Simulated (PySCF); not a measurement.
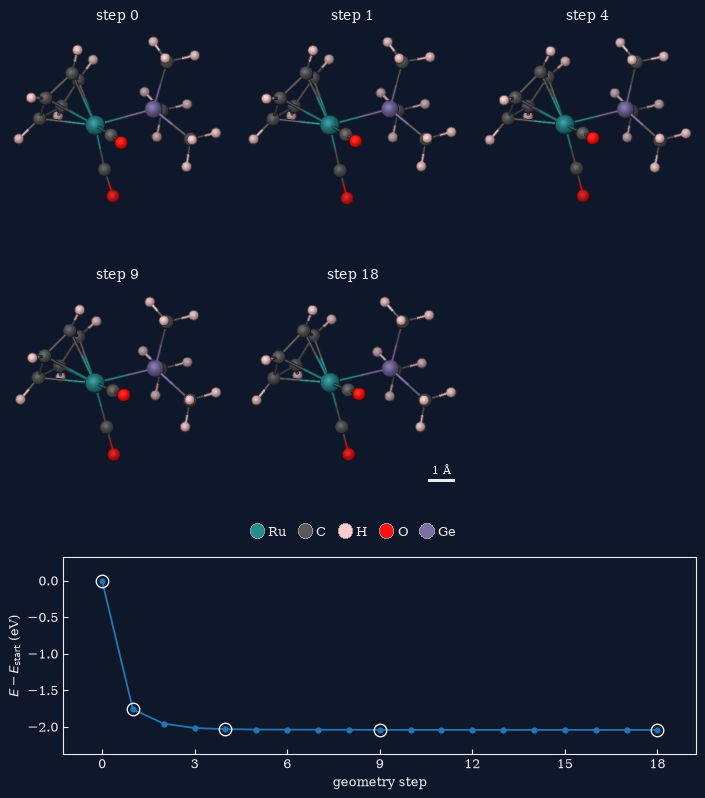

Frames of a relaxation of C₁₀H₁₄GeO₂Ru, marked on the history of the run. A ball-and-stick model, seen at a tilt.

The start comes from GFN2-xTB. Its atoms were then displaced at random by about 0.03 Å.

Theory: PBE0-D3(BJ)/def2-SVP geometry optimisation, gas phase in PySCF. 

> Describe the path.

The largest move after the best rigid fit is that of an O atom, 0.32 Å. Largest moves by element: O 0.32 Å, H 0.22 Å, C 0.18 Å, Ru 0.13 Å, Ge 0.09 Å. Near-neighbour distances that change, for instance: C–C 1.257 → 1.423 Å, C–Ru 2.115 → 2.254 Å, C–Ru 1.950 → 1.848 Å, Ge–Ru 2.384 → 2.483 Å. Among the angles between lasting bonds that change: Ru–C–H 137.5° → 123.4°, Ru–C–H 134.1° → 122.9°, C–C–H 116.1° → 125.9°. Over 18 geometry steps the energy falls by 2.042 eV. From step 0 to 1: an H atom moves most (0.12 Å), energy −1.761 eV. From step 1 to 4: an O atom moves most (0.15 Å), energy −0.270 eV. From step 4 to 9: an H atom moves most (0.12 Å), energy −0.010 eV. From step 9 to 18: H atoms move most (0.12 Å), energy −0.001 eV.

Cost: the PBE0-D3(BJ)/def2-SVP geometry optimisation behind this (28 atoms in its input) needed 9.2 min on 2 threads of AMD EPYC 9R45, with a peak memory of 2.9 GiB. The host was shared, so the time is rough.
